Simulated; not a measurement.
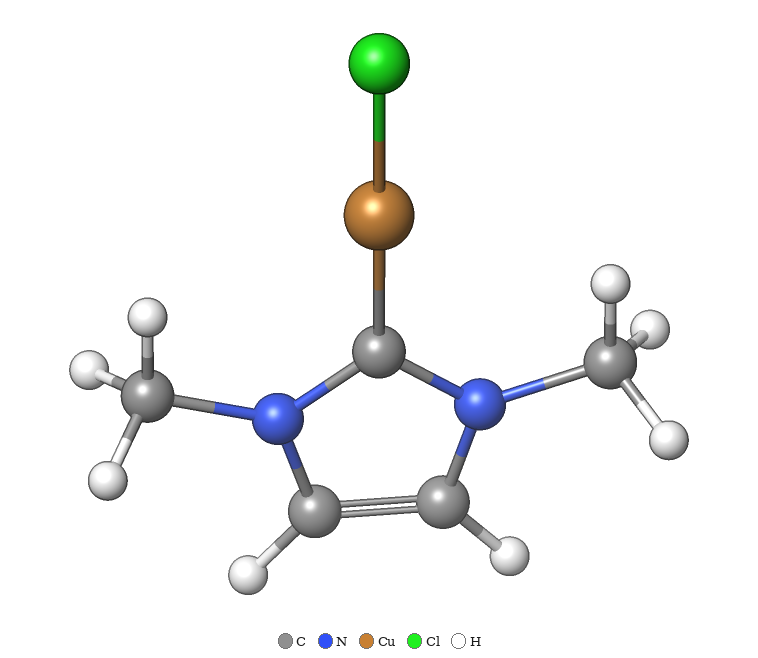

The picture shows the input geometry.

Input file:

```yaml
crystal:
  periodic: [false, false, false]
  atoms:
    - {symbol: C, position_ang: [2.117431, -0.734101, -0.968347]}
    - {symbol: N, position_ang: [0.717892, -0.501311, -0.696256]}
    - {symbol: C, position_ang: [-0.315838, -0.989898, -1.457375]}
    - {symbol: C, position_ang: [-1.456447, -0.555953, -0.879224]}
    - {symbol: N, position_ang: [-1.081985, 0.183485, 0.216045]}
    - {symbol: C, position_ang: [-2.002526, 0.833536, 1.119926]}
    - {symbol: C, position_ang: [0.261921, 0.228281, 0.345146]}
    - {symbol: Cu, position_ang: [1.271535, 1.109728, 1.676155]}
    - {symbol: Cl, position_ang: [2.392935, 2.090124, 3.155061]}
    - {symbol: H, position_ang: [2.700678, -0.225497, -0.202355]}
    - {symbol: H, position_ang: [2.385752, -0.335537, -1.947984]}
    - {symbol: H, position_ang: [2.338235, -1.802218, -0.937877]}
    - {symbol: H, position_ang: [-0.158139, -1.596092, -2.333241]}
    - {symbol: H, position_ang: [-2.486298, -0.710090, -1.153311]}
    - {symbol: H, position_ang: [-2.655048, 0.097657, 1.592420]}
    - {symbol: H, position_ang: [-2.608737, 1.565469, 0.583900]}
    - {symbol: H, position_ang: [-1.421362, 1.342427, 1.887318]}
basis:
  gaussian: {orbitals: def2-SVP}
hamiltonian: {xc: {name: BLYP}}
md: {timestep: 1 fs, n_steps: 30, ensemble: nve, temperature: 700, initial_velocities: maxwell_boltzmann, seed: 166}
```

Command:

```sh
dft run in.yaml --threads 4 --pin off --events-out ev --progress --plain --max-ram 41984MiB --backend cuda --devices 0, --max-vram 37GiB
```

What the program printed (its end):

```
mean field -65442.24106839 eV, -2404.9580009193 hartree, gradient 2.4e-5 eV, S^2 0.000000; 1 other end points of the search recorded, 0 dependent functions left out
the calculation of the forces begins
reference -65442.24152057 eV, -2404.9580175366 hartree; 49, 49 occupied and 138, 138 virtual orbitals, 2177 factors
md step    30: t =    30.00 fs  T =   334.7 K  F+E_penalty+E_count = -65442.24106839 eV  E_kin = 0.648922 eV  conserved = -65441.59214647 eV  (59 SCF iters)
Total energy: -65442.24152057 eV, -2404.9580175366 hartree
Atom 0 at     2.171728    -0.802135    -0.860930 Å, force     2.416745     0.846916    -2.418718 eV/Å
Atom 1 at     0.775801    -0.505310    -0.741149 Å, force    -3.299411     1.454664     1.096458 eV/Å
Atom 2 at    -0.321767    -1.035348    -1.412348 Å, force    -1.333665    -0.524203    -0.205570 eV/Å
Atom 3 at    -1.534167    -0.533702    -0.864699 Å, force     2.966452    -1.054219    -1.021316 eV/Å
Atom 4 at    -1.189284     0.317032     0.154313 Å, force     2.780806    -0.063368     0.451198 eV/Å
Atom 5 at    -1.995666     0.781279     1.279395 Å, force    -1.804551    -0.134479     0.617611 eV/Å
Atom 6 at     0.231240     0.356957     0.250172 Å, force     0.715134    -0.278882     0.463727 eV/Å
Atom 7 at     1.338573     1.099967     1.619338 Å, force    -0.799439     0.045852    -0.591760 eV/Å
Atom 8 at     2.300107     2.087755     3.184691 Å, force     0.383797     0.187048     0.468855 eV/Å
Atom 9 at     2.612711    -1.069666     0.081184 Å, force     0.141419    -0.664031     1.075715 eV/Å
Atom 10 at     2.867569     0.111681    -1.165112 Å, force    -1.572823    -1.061515     0.263922 eV/Å
Atom 11 at     2.415262    -1.592134    -1.666507 Å, force    -0.677872     0.721419     1.037205 eV/Å
Atom 12 at    -0.241867    -1.868027    -2.132110 Å, force     0.088746     0.382623    -0.069546 eV/Å
Atom 13 at    -2.495993    -0.862530    -1.159863 Å, force    -1.423575    -0.112861    -0.155823 eV/Å
Atom 14 at    -2.550693    -0.111615     1.784846 Å, force     0.774995     1.087963    -0.681819 eV/Å
Atom 15 at    -2.794887     1.527858     0.956901 Å, force     0.636652    -0.592031     0.117888 eV/Å
Atom 16 at    -1.358681     1.275533     2.052907 Å, force     0.006590    -0.240897    -0.448027 eV/Å
Dipole moment:    -0.934049    -0.991232    -1.242978 e Å
```

The calculation finished and met its thresholds.

Cost: the calculation behind this (17 atoms in its input) took 58 s of wall time on one NVIDIA H100 GPU, with 4 threads of AMD EPYC 7R13. The host and GPU were shared with other jobs. The program was a development build.
